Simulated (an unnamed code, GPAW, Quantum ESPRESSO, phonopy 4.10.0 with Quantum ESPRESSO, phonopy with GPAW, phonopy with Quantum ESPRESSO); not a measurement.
**Rb3SBr (Pm-3m): zone-centre modes from displaced atoms**

Wanted: relaxed cell and Γ modes of Rb3SBr (Pm-3m), from more than one program.

Main program and level: Quantum ESPRESSO 7.5; DFT LDA, plane waves, GBRV ultrasoft pseudopotentials (first level).

The structure was built from a prototype and need not be the compound's stable phase.

### Step 1. The structure

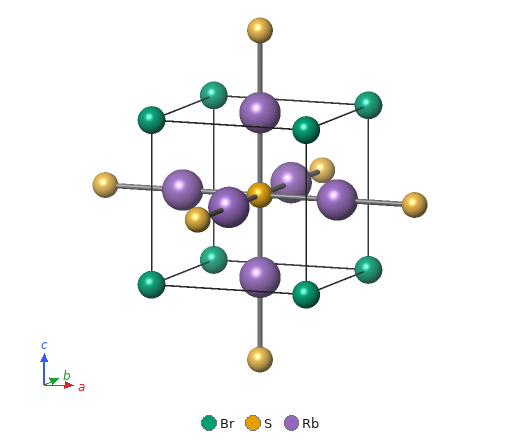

The starting structure, seen slightly off an axis (bromine teal, sulfur orange, rubidium purple). Some periodic images of atoms are drawn too.

### Step 2. A first look

A cheap run with smearing and empty bands tells whether the crystal has a gap, which sets the smearing width and the k meshes later on.

This step: DFT LDA, scalar-relativistic, plane waves, PAW; PAW set soft_1 (unnamed code).

input.yaml reads:

```yaml
crystal:
  lattice:
    - [6.384, 0.0, 0.0]
    - [0.0, 6.384, 0.0]
    - [0.0, 0.0, 6.384]
  atoms:
    - { symbol: Br, position: [0.0, 0.0, 0.0] }
    - { symbol: S, position: [0.5, 0.5, 0.5] }
    - { symbol: Rb, position: [0.5, 0.5, 0.0] }
    - { symbol: Rb, position: [0.5, 0.0, 0.5] }
    - { symbol: Rb, position: [0.0, 0.5, 0.5] }
kpoints:
  mp_grid: { grid: [4, 4, 4] }
hamiltonian:
  xc: lda
  pseudopotentials: { kind: paw, paw: { folder: soft_1 }, xc_functional: pbe }
scf:
  occupations: { method: gaussian, width: 0.1 }
output:
  forces: true
  stress: true
  eigenvalues: true
```

Command:

```sh
> dft run input.yaml --threads 2 --pin off --max-ram 5120MiB --backend cpu --events-out ev --progress --plain --runs-dir out
```

Numbers of over 12 decimals in the logs are rounded to 6 here.

What it wrote:

```text
Engine: dft, aarch64-unknown-linux-gnu
Pseudopotentials: kind: paw
Pseudopotential: Br, paw, valence charge 7, recommended cutoff 420 eV (normal), soft_1/Br.paw
Pseudopotential: S, paw, valence charge 6, recommended cutoff 420 eV (normal), soft_1/S.paw
Pseudopotential: Rb, paw, valence charge 9, recommended cutoff 420 eV (normal), soft_1/Rb.paw
Functional definition: SPW92
  exchange = slater_x
  correlation = pw_c
Crystal: 5 atoms, lattice volume = 260.183 Å³
Basis set: ecut = 420 eV, 5041 PW (Γ)
Bands: 25, of which v1, the nominal top of the filled ones, is band 20 counted from 1 (19 counted from 0)
Symmetry: 48 space group operations
Space group: Pm-3m (ITA 221), of the structure as read, at distance tolerance 6.4e-5 Å
k-points: 10 of 64
Non-local potential: Br, projectors of the file, l = 0: 2, l = 1: 2, l = 2: 2
Non-local potential: S, projectors of the file, l = 0: 2, l = 1: 2, l = 2: 1
[...]
Σ components = -13081.210849   (vs F -13081.210849, Δ=0.00e0)
--- Forces (eV/Å), atoms counted from 1 ---
  atom   1  Br    -0.00000000    -0.00000000    -0.00000000
  atom   2  S      0.00000000    -0.00000000    -0.00000000
  atom   3  Rb    -0.00000000     0.00000000     0.00000000
  atom   4  Rb    -0.00000000    -0.00000000    -0.00000000
  atom   5  Rb     0.00000000    -0.00000000    -0.00000000
  max |Σ_I F_I| component: 2.83e-30 eV/Å
--- Stress (GPa, compression-positive) ---
       -1.437507       0.000000      -0.000000
       -0.000000      -1.437507       0.000000
        0.000000       0.000000      -1.437507
  P = ⅓ Tr σ = -1.4375 GPa (-14.375 kbar)
--- Band table (eV; the first three rows and the last of 10) ---
  k-point 0: bands = [... 16 lower, -0.3443, 1.5020, 1.5020, 1.5020, 2.5953, 4.6673, 4.6673, 5.4967]
  k-point 1: bands = [... 16 lower, -0.3506, 1.0659, 1.4599, 1.4599, 3.0847, 4.7335, 4.9771, 5.6428]
  k-point 2: bands = [... 16 lower, -0.3569, 0.7155, 1.4198, 1.4198, 3.9429, 4.2027, 5.4990, 5.8589]
  k-point 9: bands = [... 16 lower, -0.4060, 0.5977, 0.5977, 0.5977, 5.1101, 5.3046, 5.3046, 5.3046]
[key lines of the parts left out:]
SCF converged after 9 iterations
Free energy (F): -13081.210849 eV
Fermi energy:    2.053702 eV
```

Run time: 5.2 s. Hardware: 2 threads of Arm Neoverse V1, shared host; peak memory 0.48 GiB; 4.5 s of CPU time.

Worked out from the results:

* pressure: -1.438 GPa
* gap on the k-mesh: 1.093 eV
* volume per atom: 52.04 Å³

A gap of 1.1 eV opens on this mesh, so the crystal is taken as an insulator; the start stands at -1.4 GPa.

### Step 3. Relaxing the cell, Quantum ESPRESSO LDA

A level has its own equilibrium cell, which is sought here; levels that aren't relaxed below take the first one's cell. Plane waves with GBRV ultrasoft potentials: the basis doesn't move with the atoms and converges with the cutoff.

This step: DFT LDA, plane waves, GBRV ultrasoft pseudopotentials (Quantum ESPRESSO 7.5).

relax.py reads:

```python
import os
import numpy as np
from ase.io import read, write
from ase.calculators.espresso import Espresso, EspressoProfile
from ase.constraints import FixSymmetry
from ase.optimize import BFGS
from ase.filters import FrechetCellFilter

def calculator(label):
    return Espresso(profile=EspressoProfile(command='mpirun -n 2 pw.x -nk 2', pseudo_dir=os.path.abspath('pseudo')), directory=label,
                    pseudopotentials={'Br': 'Br.upf', 'S': 'S.upf', 'Rb': 'Rb.upf'}, kpts=(4, 4, 4),
                    input_data=dict(ecutwfc=54.0, ecutrho=324.0, occupations='smearing', smearing='gaussian', degauss=0.002, conv_thr=1e-10,
                                    mixing_beta=0.7, electron_maxstep=200, tprnfor=True, tstress=True))

atoms = read('POSCAR')
atoms.set_constraint(FixSymmetry(atoms, symprec=1e-3))
atoms.calc = calculator('relax')
opt = BFGS(FrechetCellFilter(atoms), trajectory='relax.traj')
if not opt.run(fmax=0.002, steps=80):
    raise RuntimeError('relaxation not converged')
print('cell', atoms.cell.cellpar().round(4), 'volume per atom', round(atoms.get_volume() / len(atoms), 4))
```

POSCAR reads:

```
Br S  Rb
 1.0000000000000000
     6.3840000000000003    0.0000000000000000    0.0000000000000000
     0.0000000000000000    6.3840000000000003    0.0000000000000000
     0.0000000000000000    0.0000000000000000    6.3840000000000003
 Br  S   Rb 
   1   1   3
Direct
  0.0000000000000000  0.0000000000000000  0.0000000000000000
  0.5000000000000000  0.5000000000000000  0.5000000000000000
  0.5000000000000000  0.5000000000000000  0.0000000000000000
  0.5000000000000000  0.0000000000000000  0.5000000000000000
  0.0000000000000000  0.5000000000000000  0.5000000000000000
```

Command:

```sh
> python relax.py
```

What it wrote:

```text
[clock times left out]
Step          Energy          fmax
BFGS:    0    -3140.785495        0.472331
BFGS:    1    -3140.794899        0.461857
BFGS:    2    -3140.965558        0.090907
BFGS:    3    -3140.970480        0.019466
BFGS:    4    -3140.970788        0.000618
cell [ 6.0762  6.0762  6.0762 90.     90.     90.    ] volume per atom 44.8658
```

Step by step:

| step | energy less that of the first step (eV) | volume (Å³) |
| --- | --- | --- |
| 1 | 0.0000 | 260.18 |
| 2 | -0.0094 | 259.13 |
| 3 | -0.1801 | 229.83 |
| 4 | -0.1850 | 223.17 |
| 5 | -0.1853 | 224.33 |

| conventional cell, symmetrised | before | after | change |
| --- | --- | --- | --- |
| a (Å) | 6.384 | 6.076 | -4.8 % |
| b (Å) | 6.384 | 6.076 | -4.8 % |
| c (Å) | 6.384 | 6.076 | -4.8 % |
| volume (Å³/atom) | 52.04 | 44.87 | -13.8 % |

The relaxed structure:

```
CELL_PARAMETERS angstrom
6.07615 0.00000 0.00000
0.00000 6.07615 0.00000
0.00000 0.00000 6.07615
ATOMIC_POSITIONS crystal
Br 0.00000 0.00000 0.00000
S 0.50000 0.50000 0.50000
Rb 0.50000 0.50000 0.00000
Rb 0.50000 0.00000 0.50000
Rb 0.00000 0.50000 0.50000
```

Numbers from this step:

```yaml
volume_per_atom: 44.87 Å³
```

The cutoff is raised for this step, since the stress converges more slowly than the forces and a low one would shrink the cell.

### Step 4. Displaced cells, Quantum ESPRESSO LDA (own cell)

At the zone centre all cells move alike, so single atoms of the unit cell are moved, by 0.01 Å along the few directions that symmetry leaves unlike.

forces.py reads:

```python
import os
import numpy as np
from ase.io import read, write
from ase.calculators.espresso import Espresso, EspressoProfile
from glob import glob

def calculator(label):
    return Espresso(profile=EspressoProfile(command='mpirun -n 2 pw.x -nk 2', pseudo_dir=os.path.abspath('pseudo')), directory=label,
                    pseudopotentials={'Br': 'Br.upf', 'S': 'S.upf', 'Rb': 'Rb.upf'}, kpts=(4, 4, 4),
                    input_data=dict(ecutwfc=40.0, ecutrho=240.0, occupations='smearing', smearing='gaussian', degauss=0.002, conv_thr=1e-10,
                                    mixing_beta=0.7, electron_maxstep=200, tprnfor=True, tstress=False))

forces = []
for name in sorted(glob('POSCAR-*')):
    atoms = read(name, format='vasp')
    atoms.calc = calculator(name.replace('POSCAR', 'disp'))
    forces.append(atoms.get_forces())
    print(name, 'energy', round(atoms.get_potential_energy(), 6), 'eV  largest force', round(float(abs(forces[-1]).max()), 5), 'eV/A', flush=True)
np.save('forces.npy', np.array(forces))
```

POSCAR reads:

```
Br S  Rb
 1.0000000000000000
     6.0761516999999969    0.0000000000000000    0.0000000000000000
     0.0000000000000000    6.0761516999999969    0.0000000000000000
     0.0000000000000000    0.0000000000000000    6.0761516999999969
 Br  S   Rb 
   1   1   3
Direct
  0.0000000000000000  0.0000000000000000  0.0000000000000000
  0.5000000000000000  0.5000000000000000  0.5000000000000000
  0.5000000000000000  0.5000000000000000  0.0000000000000000
  0.5000000000000000  0.0000000000000000  0.5000000000000000
  0.0000000000000000  0.5000000000000000  0.5000000000000000
```

displace.py reads:

```python
import phonopy
from phonopy.interface.calculator import read_crystal_structure, write_supercells_with_displacements

cell, info = read_crystal_structure('POSCAR', interface_mode='vasp')
ph = phonopy.Phonopy(cell, supercell_matrix=[1, 1, 1], primitive_matrix='P')
ph.generate_displacements(distance=0.01)
write_supercells_with_displacements('vasp', ph.supercell, ph.supercells_with_displacements)
ph.save('phonopy_disp.yaml')
print(len(ph.supercells_with_displacements), 'displaced supercells of', len(ph.supercell), 'atoms')
```

Command:

```sh
> python displace.py
> python forces.py
```

What it wrote:

```text
POSCAR-001 energy -3140.969184 eV  largest force 0.00373 eV/A
POSCAR-002 energy -3140.968986 eV  largest force 0.03674 eV/A
POSCAR-003 energy -3140.969028 eV  largest force 0.03363 eV/A
```

The largest force components lie between 0.0037 and 0.037 eV/Å; forces this small want a tight SCF. The forces are taken at 40 Ry, well under the cutoff of the relaxation, so they carry a larger basis error.

### Step 5. Force constants by phonopy, Quantum ESPRESSO LDA (own cell)

Forces over shifts give the constants, symmetry fills in the rest, and the drift of the forces is removed so that the acoustic modes vanish at Γ.

phonons.py reads:

```python
import numpy as np
import phonopy

ph = phonopy.load('phonopy_disp.yaml', produce_fc=False, is_nac=False)
f = np.load('forces.npy')
ph.forces = f - f.mean(axis=1, keepdims=True)
ph.produce_force_constants()
ph.symmetrize_force_constants()
ph.run_qpoints([[0, 0, 0]])
print('THz', np.round(ph.qpoints.frequencies[0], 3))
ph.set_irreps([0, 0, 0], degeneracy_tolerance=0.05)
ph.show_irreps()
```

Command:

```sh
> python phonons.py
```

What it wrote:

```text
THz [-1.506 -1.506 -1.506 -1.01  -1.01  -1.01  -0.     0.     0.     1.728
  1.728  1.728  6.245  6.245  6.245]

-------------------------------
  Irreducible representations
-------------------------------
q-point: [0. 0. 0.]
Point group: m-3m
Point group at q-point: m-3m

Original rotation matrices:

     1         2         3         4         5         6
 --------  --------  --------  --------  --------  --------
  1  0  0  -1  0  0   0 -1  0   0  1  0  -1  0  0   1  0  0
  0  1  0   0 -1  0   1  0  0  -1  0  0   0 -1  0   0  1  0
  0  0  1   0  0 -1   0  0  1   0  0 -1   0  0  1   0  0 -1

     7         8         9        10        11        12
 --------  --------  --------  --------  --------  --------
  0  1  0   0 -1  0   1  0  0  -1  0  0   0 -1  0   0  1  0
 -1  0  0   1  0  0   0 -1  0   0  1  0  -1  0  0   1  0  0
  0  0  1   0  0 -1   0  0 -1   0  0  1   0  0 -1   0  0  1

    13        14        15        16        17        18
 --------  --------  --------  --------  --------  --------
 -1  0  0   1  0  0   0  1  0   0 -1  0   0  0  1   0  0 -1
  0  1  0   0 -1  0   1  0  0  -1  0  0   1  0  0  -1  0  0
  0  0 -1   0  0  1   0  0 -1   0  0  1   0  1  0   0 -1  0

    19        20        21        22        23        24
 --------  --------  --------  --------  --------  --------
  0  0  1   0  0 -1   0  0  1   0  0 -1   0  0  1   0  0 -1
  0 -1  0   0  1  0  -1  0  0   1  0  0   0  1  0   0 -1  0
  1  0  0  -1  0  0   0 -1  0   0  1  0  -1  0  0   1  0  0

    25        26        27        28        29        30
 --------  --------  --------  --------  --------  --------
  0  0 -1   0  0  1   0  0 -1   0  0  1   0  0 -1   0  0  1
  1  0  0  -1  0  0   0 -1  0   0  1  0  -1  0  0   1  0  0
  0 -1  0   0  1  0  -1  0  0   1  0  0   0  1  0   0 -1  0

    31        32        33        34        35        36
 --------  --------  --------  --------  --------  --------
  0  0 -1   0  0  1   0  1  0   0 -1  0   1  0  0  -1  0  0
[...]
37        38        39        40        41        42
 --------  --------  --------  --------  --------  --------
[...]
43        44        45        46        47        48
 --------  --------  --------  --------  --------  --------
[...]
Transformation matrix:

 1.000  0.000  0.000
 0.000  1.000  0.000
 0.000  0.000  1.000

Rotation matrices after transformation matrix:

     E         i        C4        S4       C4^2       sgh
 --------  --------  --------  --------  --------  --------
[...]
C4        S4       C4^2       sgh       C2        sgd
 --------  --------  --------  --------  --------  --------
[...]
C4^2       sgh       C2        sgd       C3        S6
 --------  --------  --------  --------  --------  --------
[...]
C2        sgd       C3        S6        C4        S4
 --------  --------  --------  --------  --------  --------
[...]
C3        S6        C2        sgd       C3        S6
 --------  --------  --------  --------  --------  --------
[...]
C4        S4        C3        S6        C4        S4
 --------  --------  --------  --------  --------  --------
[...]
0  1  0   0 -1  0   0  0  1   0  0 -1   0  0  1   0  0 -1
  1  0  0  -1  0  0   1  0  0  -1  0  0   0 -1  0   0  1  0

    C3        S6        C2        sgd       C3        S6
 --------  --------  --------  --------  --------  --------
  0 -1  0   0  1  0  -1  0  0   1  0  0   0 -1  0   0  1  0
  0  0  1   0  0 -1   0  0  1   0  0 -1   0  0 -1   0  0  1
 -1  0  0   1  0  0   0  1  0   0 -1  0   1  0  0  -1  0  0

    C2        sgd       C3        S6        C4        S4
 --------  --------  --------  --------  --------  --------
 -1  0  0   1  0  0   0  1  0   0 -1  0   1  0  0  -1  0  0
  0  0 -1   0  0  1   0  0 -1   0  0  1   0  0 -1   0  0  1
  0 -1  0   0  1  0  -1  0  0   1  0  0   0  1  0   0 -1  0

Character table:

  1 (  -1.506): T1u
    ( 3,   0.0) ( 3, 180.0) ( 1,   0.0) ( 1, 180.0) ( 1, 180.0) ( 1,   0.0)
    ( 1,   0.0) ( 1, 180.0) ( 1, 180.0) ( 1,   0.0) ( 1, 180.0) ( 1,   0.0)
    ( 1, 180.0) ( 1,   0.0) ( 1, 180.0) ( 1,   0.0) ( 0,   0.0) ( 0,   0.0)
    ( 1, 180.0) ( 1,   0.0) ( 0,   0.0) ( 0,   0.0) ( 1,   0.0) ( 1, 180.0)
    ( 0,   0.0) ( 0,   0.0) ( 1, 180.0) ( 1,   0.0) ( 0,   0.0) ( 0,   0.0)
    ( 1,   0.0) ( 1, 180.0) ( 0,   0.0) ( 0,   0.0) ( 1,   0.0) ( 1, 180.0)
    ( 0,   0.0) ( 0,   0.0) ( 1, 180.0) ( 1,   0.0) ( 0,   0.0) ( 0,   0.0)
    ( 1, 180.0) ( 1,   0.0) ( 0,   0.0) ( 0,   0.0) ( 1,   0.0) ( 1, 180.0)

  4 (  -1.010): T2u
    ( 3,   0.0) ( 3, 180.0) ( 1, 180.0) ( 1,   0.0) ( 1, 180.0) ( 1,   0.0)
    ( 1, 180.0) ( 1,   0.0) ( 1, 180.0) ( 1,   0.0) ( 1,   0.0) ( 1, 180.0)
    ( 1, 180.0) ( 1,   0.0) ( 1,   0.0) ( 1, 180.0) ( 0,   0.0) ( 0,   0.0)
    ( 1,   0.0) ( 1, 180.0) ( 0,   0.0) ( 0,   0.0) ( 1, 180.0) ( 1,   0.0)
    ( 0,   0.0) ( 0,   0.0) ( 1,   0.0) ( 1, 180.0) ( 0,   0.0) ( 0,   0.0)
    ( 1, 180.0) ( 1,   0.0) ( 0,   0.0) ( 0,   0.0) ( 1, 180.0) ( 1,   0.0)
    ( 0,   0.0) ( 0,   0.0) ( 1,   0.0) ( 1, 180.0) ( 0,   0.0) ( 0,   0.0)
    ( 1,   0.0) ( 1, 180.0) ( 0,   0.0) ( 0,   0.0) ( 1, 180.0) ( 1,   0.0)

  7 (  -0.000): T1u
[...]
10 (   1.728): T1u
[...]
13 (   6.245): T1u
    ( 3,   0.0) ( 3, 180.0) ( 1,   0.0) ( 1, 180.0) ( 1, 180.0) ( 1,   0.0)
    ( 1,   0.0) ( 1, 180.0) ( 1, 180.0) ( 1,   0.0) ( 1, 180.0) ( 1,   0.0)
    ( 1, 180.0) ( 1,   0.0) ( 1, 180.0) ( 1,   0.0) ( 0,   0.0) ( 0,   0.0)
    ( 1, 180.0) ( 1,   0.0) ( 0,   0.0) ( 0,   0.0) ( 1,   0.0) ( 1, 180.0)
    ( 0,   0.0) ( 0,   0.0) ( 1, 180.0) ( 1,   0.0) ( 0,   0.0) ( 0,   0.0)
    ( 1,   0.0) ( 1, 180.0) ( 0,   0.0) ( 0,   0.0) ( 1,   0.0) ( 1, 180.0)
    ( 0,   0.0) ( 0,   0.0) ( 1, 180.0) ( 1,   0.0) ( 0,   0.0) ( 0,   0.0)
    ( 1, 180.0) ( 1,   0.0) ( 0,   0.0) ( 0,   0.0) ( 1,   0.0) ( 1, 180.0)
```

Numbers from this step:

```
highest optical zone-centre mode (no LO-TO term) : 208.3 cm⁻¹
lowest optical zone-centre mode                  : -50.23 cm⁻¹
```

No LO-TO term; unit eigenvectors of the mass-weighted matrix. The modes at Γ (shares of kinetic energy by element, %) (negative means imaginary):

| mode | frequency (cm⁻¹) | symmetry | Br % | S % | Rb % |
| --- | --- | --- | --- | --- | --- |
| 1 | -50.2 | T1u | 60 | 1 | 39 |
| 2 | -50.2 | T1u | 60 | 1 | 39 |
| 3 | -50.2 | T1u | 60 | 1 | 39 |
| 4 | -33.7 | T2u | 0 | 0 | 100 |
| 5 | -33.7 | T2u | 0 | 0 | 100 |
| 6 | -33.7 | T2u | 0 | 0 | 100 |
| 7 | 0.0 | T1u | 22 | 9 | 70 |
| 8 | 0.0 | T1u | 22 | 9 | 70 |
| 9 | 0.0 | T1u | 22 | 9 | 70 |
| 10 | 57.6 | T1u | 18 | 22 | 60 |
| 11 | 57.6 | T1u | 18 | 22 | 60 |
| 12 | 57.6 | T1u | 18 | 22 | 60 |
| 13 | 208.3 | T1u | 0 | 68 | 32 |
| 14 | 208.3 | T1u | 0 | 68 | 32 |
| 15 | 208.3 | T1u | 0 | 68 | 32 |

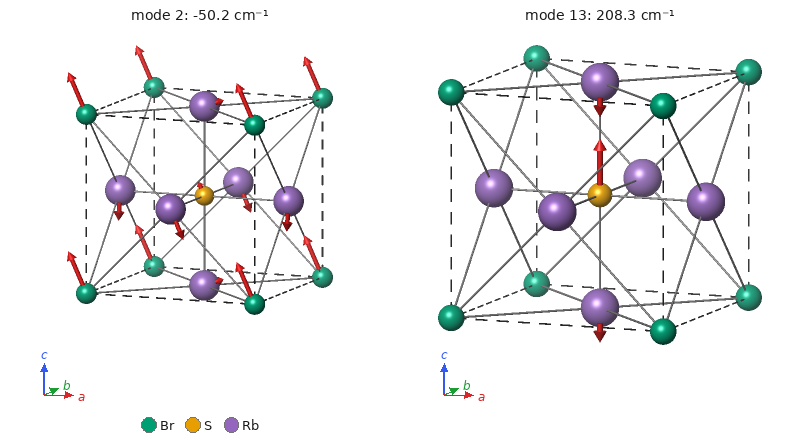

Displacement patterns of modes 2 and 13 at Γ; arrows are exaggerated. Some periodic images of atoms are drawn too.

The lowest optical mode at Γ is imaginary, 50i cm⁻¹.

### Step 6. The level's own cell, GPAW LDA

A level has its own equilibrium cell, which is sought here; levels that aren't relaxed below take the first one's cell. Plane waves don't move with the atoms and converge with the cutoff; the PAW setups add fixed atomic parts.

This step: DFT LDA, scalar-relativistic, plane waves, GPAW PAW setups (GPAW 26.7.0).

relax.py reads:

```python
import os
import numpy as np
from ase.io import read, write
from gpaw import GPAW, PW, FermiDirac
from ase.constraints import FixSymmetry
from ase.optimize import BFGS
from ase.filters import FrechetCellFilter

def calculator(label):
    return GPAW(mode=PW(650), xc='LDA', kpts={'size': (4, 4, 4), 'gamma': True}, occupations=FermiDirac(0.01),
                convergence={'forces': 1e-4, 'density': 1e-7}, maxiter=200, txt=label + '.txt')

atoms = read('POSCAR')
atoms.set_constraint(FixSymmetry(atoms, symprec=1e-3))
atoms.calc = calculator('relax')
opt = BFGS(FrechetCellFilter(atoms), trajectory='relax.traj')
if not opt.run(fmax=0.002, steps=80):
    raise RuntimeError('relaxation not converged')
print('cell', atoms.cell.cellpar().round(4), 'volume per atom', round(atoms.get_volume() / len(atoms), 4))
```

POSCAR is that of step 4.

Command:

```sh
> mpirun -n 2 gpaw python relax.py
```

What it wrote:

```text
[clock times left out]
Step          Energy          fmax
BFGS:    0      -15.635643        0.009577
BFGS:    1      -15.635646        0.009258
BFGS:    2      -15.635795        0.000024
cell [ 6.0811  6.0811  6.0811 90.     90.     90.    ] volume per atom 44.9765
cell [ 6.0811  6.0811  6.0811 90.     90.     90.    ] volume per atom 44.9765
```

Little changed from the start: no atom moved by 0.005 Å and no cell edge by 0.1 %.

Worked out from the results:

```
volume per atom : 44.98 Å³
```

Its volume is 0.2 % above that of the first level. The cutoff is raised for this step, since the stress converges more slowly than the forces and a low one would shrink the cell.

### Step 7. Forces on displaced atoms, GPAW LDA (own cell)

forces.py reads:

```python
import os
import numpy as np
from ase.io import read, write
from gpaw import GPAW, PW, FermiDirac
from glob import glob
from ase.parallel import parprint, world

def calculator(label):
    return GPAW(mode=PW(500), xc='LDA', kpts={'size': (4, 4, 4), 'gamma': True}, occupations=FermiDirac(0.01),
                convergence={'forces': 1e-4, 'density': 1e-7}, maxiter=200, txt=label + '.txt')

forces = []
for name in sorted(glob('POSCAR-*')):
    atoms = read(name, format='vasp')
    atoms.calc = calculator(name.replace('POSCAR', 'disp'))
    forces.append(atoms.get_forces())
    parprint(name, 'energy', round(atoms.get_potential_energy(), 6), 'eV  largest force', round(float(abs(forces[-1]).max()), 5), 'eV/A', flush=True)
if world.rank == 0:
    np.save('forces.npy', np.array(forces))
```

POSCAR reads:

```
Br S  Rb
 1.0000000000000000
     6.0811432000000014    0.0000000000000000    0.0000000000000000
     0.0000000000000000    6.0811432000000014    0.0000000000000000
     0.0000000000000000    0.0000000000000000    6.0811432000000014
 Br  S   Rb 
   1   1   3
Direct
  0.0000000000000000  0.0000000000000000  0.0000000000000000
  0.5000000000000000  0.5000000000000000  0.5000000000000000
  0.5000000000000000  0.5000000000000000  0.0000000000000000
  0.5000000000000000  0.0000000000000000  0.5000000000000000
  0.0000000000000000  0.5000000000000000  0.5000000000000000
```

displace.py is that of step 4.

Command:

```sh
> python displace.py
> mpirun -n 2 gpaw python forces.py
```

What it wrote:

```text
POSCAR-001 energy -15.623199 eV  largest force 0.0037 eV/A
POSCAR-002 energy -15.623006 eV  largest force 0.03701 eV/A
POSCAR-003 energy -15.623072 eV  largest force 0.03384 eV/A
```

Worked out from the results:

```
net force left over, by displaced cell : 0, 0, 0 eV/Å
```

The largest force components lie between 0.0037 and 0.037 eV/Å; forces this small want a tight SCF.

(Part 1 of 2 ends here.)

[Host names and launcher messages were left out of these logs when they were recorded.]

[Logs are printed without paths, hosts, clocks, repeated set-up lines and the standing remarks that a program may print on its own settings, such as how far it seeks lower states.]

[Hosts, paths, dates, database ids (printed as entryN), source tags and the programs' standing remarks are cut or masked in the printed files.]
